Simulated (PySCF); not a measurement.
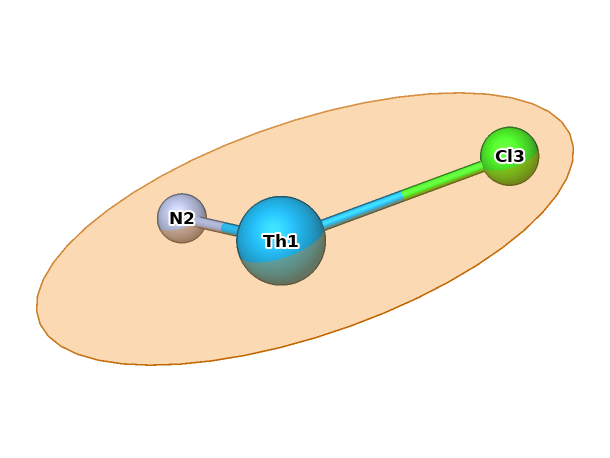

A disc through the centre of mass is drawn in. Distant atoms are faded towards the background colour. Charge 0, singlet. The computed structure is the end point of a PBE0/RSC97/def2-SVP with core potentials optimisation.

**Is the plane of the disc a mirror plane of the structure?**

Yes. The reflection leaves Th1, N2, Cl3 in place. The point group is Cs.

The search tried a few shapes and spins; others may lie lower.

Timing: the run behind this (3 atoms in its input) needed 42 s of wall time on 4 threads (processor not recorded).
